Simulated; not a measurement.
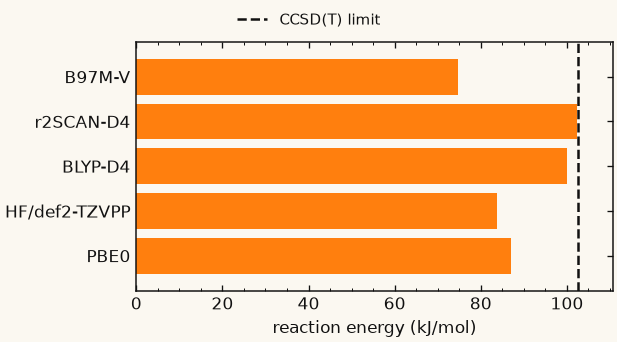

Electronic reaction energy of CH₄MgOS (C[S][Mg][OH]) + H₂ ([H][H]) → CH₄MgS (C[S][MgH]) + H₂O (O) (SMILES in brackets) at several levels (functionals in def2-TZVPP unless a basis is named), isolated molecules at PBE0-D4 triple-zeta geometries, minima by their frequencies, no zero-point or thermal terms. The line is frozen-core CCSD(T) at the basis limit (MP2 extrapolated from triple and quadruple zeta, plus CCSD(T) less MP2 in a smaller set). No dispersion term is added to PBE0. The limit lies 7.9 kJ/mol from CCSD(T)/def2-TZVPP, so the line itself is uncertain by a part of that.

**Which level comes closest to the line (CCSD(T) limit), and which misses most?**

Closest r2SCAN-D4 (102.4 kJ/mol), against 102.5 kJ/mol; farthest B97M-V (74.6 kJ/mol).

**What do zero-point energy and temperature add?**

Zero-point change 11.7 kJ/mol; at 298.15 K and 1 bar the CCSD(T) limit plus thermal terms gives an enthalpy of reaction of 109.9 and a free energy of 108.8 kJ/mol (harmonic PBE0-D4 modes, ideal gas).

Known limits of this run: outer-core shells are correlated without core-valence functions, which makes the correlated values less sure; one conformer of each flexible molecule.
